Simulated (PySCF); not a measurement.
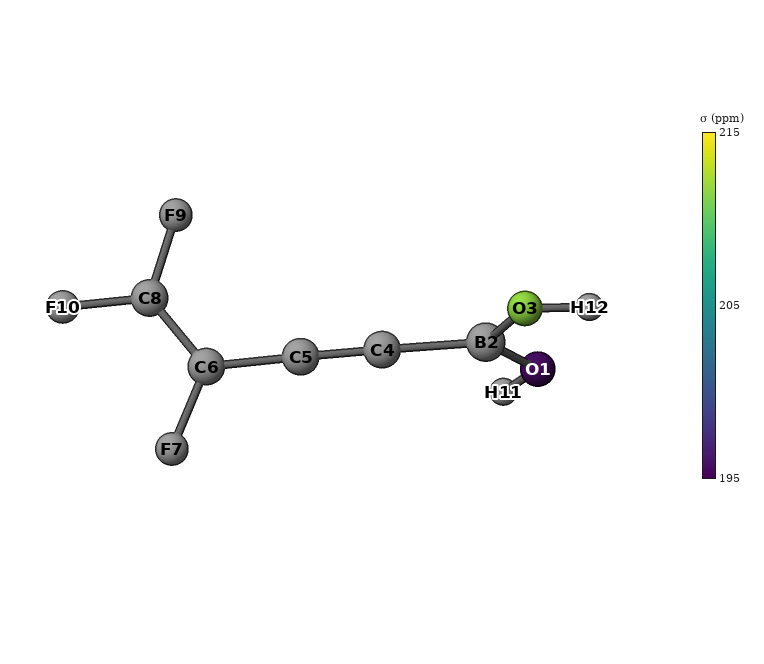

Atoms are coloured by their isotropic NMR shieldings (O only, the others grey). Computed geometry: PBE0-D3(BJ)/def2-SVP optimisation. No frequency run is at hand to confirm it as a minimum. Level of theory: GIAO PBE0/pcSseg-1 NMR shielding, non-relativistic, IEF-PCM methanol (PySCF 2.14.0).

Give the isotropic NMR shieldings of the O atoms atom by atom.

| atom | σ (ppm) |
| --- | --- |
| O1 | 195.8 |
| O3 | 211.7 |

Run time: the PBE0/pcSseg-1 NMR shielding run behind this (12 atoms in its input) took 43 s (wall time) on one thread of Arm Neoverse N1, with a peak memory of 0.93 GiB. The host was shared with other jobs, which can slow a run.
